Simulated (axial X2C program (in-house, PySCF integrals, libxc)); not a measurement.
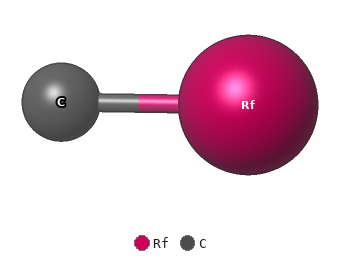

*The molecule at the reference distance of 1.982 Å.*

Relativistic diatomic calculation, with input and output: RfC

RfC, single determinant with Ω = 2. Computed at this level: PBE0, two-component X2C with atomic mean-field Coulomb and Gaunt terms, Rf dyall-cv3z, C dyall-v3z (cores contracted) (axial X2C program (in-house, PySCF integrals, libxc)).

## Input file
```
{"zs": [104, 6], "q": 0, "bas": ["dyall-cv3z", "dyall-v3z"], "levels": ["PBE0", "HF", "BHandHLYP"], "cc": true, "r0": 2.07, "thr": -1.0, "nmax": 90, "npts": 10, "nst": 2, "ntry": 6}
```

The line is the task of a batch: nuclear charges, charge, bases, the levels to run, a first guess of the distance and further settings. This report covers PBE0 with spin-orbit coupling. The log is that of the reference distance 1.982 Å, started from orbitals converged before.

The run was one of a batch that the task file lists, launched with:
```bash
python <driver script> task.json out
```

## Log
```
two-component X2C + atomic mean field  PBE0
basis functions 264  fitting functions 1219  grid points 5081
iter        total energy     max residual
   1     -38677.608470856     2.20e-05
   2     -38677.608470876     2.22e-05
   3     -38677.608470881     1.45e-05
   4     -38677.608470889     1.30e-05
   5     -38677.608470891     6.29e-06
   6     -38677.608470892     1.25e-06
converged
one-electron -52524.06555800  Coulomb 14351.29203624  exact exchange -152.96253501  xc functional -470.92473715  nuclear repulsion 166.60271424  atomic mean-field constant -47.55039121
```

## The points of the curve

```csv
R (Å),E (hartree),"dipole (D; origin at the first atom, positive when the second is positive)",highest filled (eV),lowest empty (eV)
1.863,−38677.600914,−3.35,−5.72,−3.47
1.923,−38677.606800,−3.60,−5.60,−3.31
1.982,−38677.608471,−3.84,−5.45,−3.18
2.051,−38677.606320,−4.08,−5.26,−3.04
2.121,−38677.600969,−4.26,−5.08,−2.94
```

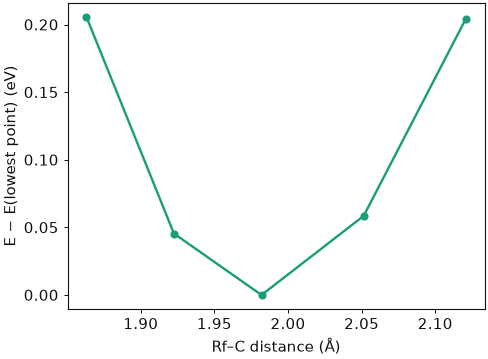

*Energy at 5 bond lengths, for one set of occupations held fixed; the line joins the points.*

A polynomial of degree 3 through 5 points gives rₑ = 1.980 Å, ωₑ = 772.5 cm⁻¹ and Bₑ = 0.3745 cm⁻¹. The minimum lies 4.38 eV below Rf + C, each computed as one determinant at the same level.

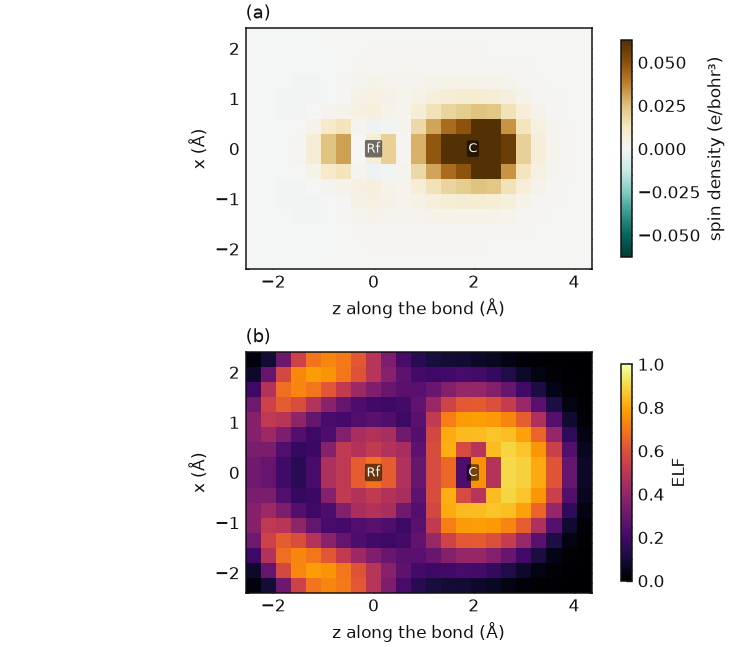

*(a) spin density; (b) electron localisation function, in a plane that holds the axis, at 1.98 Å, on points 0.3 Å apart (one half computed, the other mirrored); the structure near the nuclei is finer than these points.*

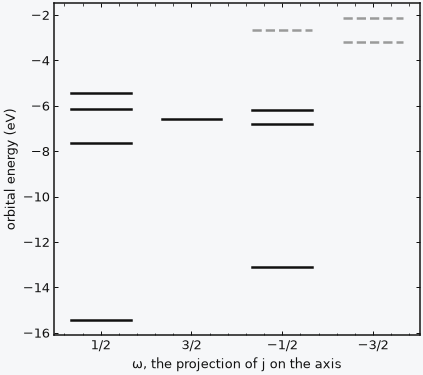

*Orbital energies near the frontier at 1.98 Å, filled (solid) and empty (dashed).*

The highest filled spinor (1/2; 44 % Rf d, 43 % C p) lies at −5.45 eV, the lowest empty one (−3/2; 55 % Rf d, 41 % C p) at −3.18 eV.

## Results in brief

```tsv
quantity	value
outcome	converged
bond length rₑ	1.980 Å
ωₑ	772.5 cm⁻¹
energy at the minimum	−38677.60846 hartree
depth below the fragments	4.38 eV
hardware	1 CPU thread, shared host
wall time	11 s
```

## Notes

To bear in mind: 5 of the 10 points asked for were kept.
